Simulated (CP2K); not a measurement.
Consider carboxyoxirane at its PBE geometry (Å).

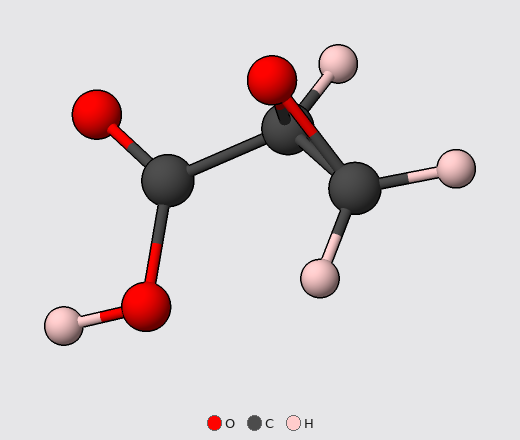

The molecule (oxygen red, carbon dark grey, hydrogen pink).

```xyz
10

O     1.7968   -1.2773    0.5801
C     1.0607   -0.4698    0.0422
O     1.5099    0.5737   -0.7294
C    -0.4374   -0.5408    0.1836
C    -1.3381    0.5948   -0.0647
O    -0.9646    0.2359    1.2917
H     2.4887    0.5219   -0.6929
H    -0.8156   -1.5651    0.1357
H    -2.3803    0.3896   -0.3221
H    -0.9201    1.5371   -0.4242
```

Method: CP2K XAS_TDP, all-electron GAPW, PBEh(45%), aug-cc-pVDZ, TDA, no relativity.

Predict the bright core excitations at the C K edge.

Leading lines: C2 283.34 eV, C4 283.89 eV and C5 284.60 eV. The leading line of an atom is its first one with 35 % of the strongest within 2.5 eV of its lowest line over the strength cut. 

The first six lines of each atom computed with a strength over 0.0015:

```tsv
atom	energy (eV)	states	strength, one atom
C2 (bonded to C and 2 O)	283.34	1	0.0739
	288.17	1	0.0043
	289.55	1	0.0016
	289.63	1	0.0031
	289.90	1	0.0132
	290.47	1	0.0050
C4 (bonded to 2 C, O and H)	283.89	1	0.0218
	286.05	1	0.0212
	286.41	1	0.0202
	286.83	1	0.0118
	287.13	1	0.0110
	287.31	1	0.0026
C5 (bonded to C, O and 2 H)	284.60	1	0.0489
	285.11	1	0.0076
	285.76	1	0.0056
	286.30	1	0.0202
	287.43	1	0.0114
	287.56	1	0.0076
```

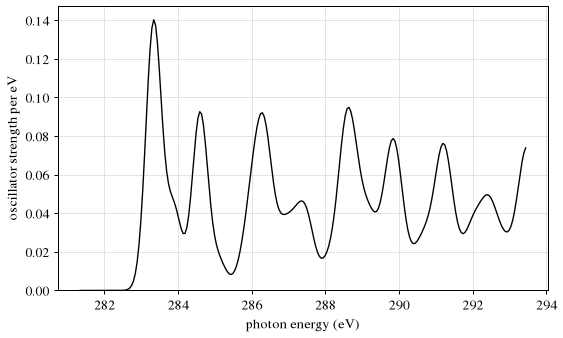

All atoms added, broadened by 0.5 eV.

Lines are vertical, at one geometry, with no vibrational structure. Without a correction of the core level, line positions, and the gaps between valence and Rydberg lines, follow the share of exact exchange. At this level such K lines come out 3 to 6 eV under measured ones. These values hold no scalar relativity, about 0.1 eV for C 1s. Rydberg lines, and the discretised continuum above threshold, depend on the basis and the box.

Cost of the run (CP2K, core-level spectrum, PBEh(45%), all-electron, C3H4O3, 10 atoms, basis aug-cc-pVDZ): 65 s of wall time on 2 threads of Arm Neoverse V2, shared host.

[Banner, clock and machine lines of the logs are left out without a mark of their own.]

[Logs are printed without paths, hosts, clocks, repeated set-up lines and the standing remarks that a program may print on its own settings, such as how far it seeks lower states.]

[Hosts, paths, dates, database ids (printed as entryN), source tags and the programs' standing remarks are cut or masked in the printed files.]
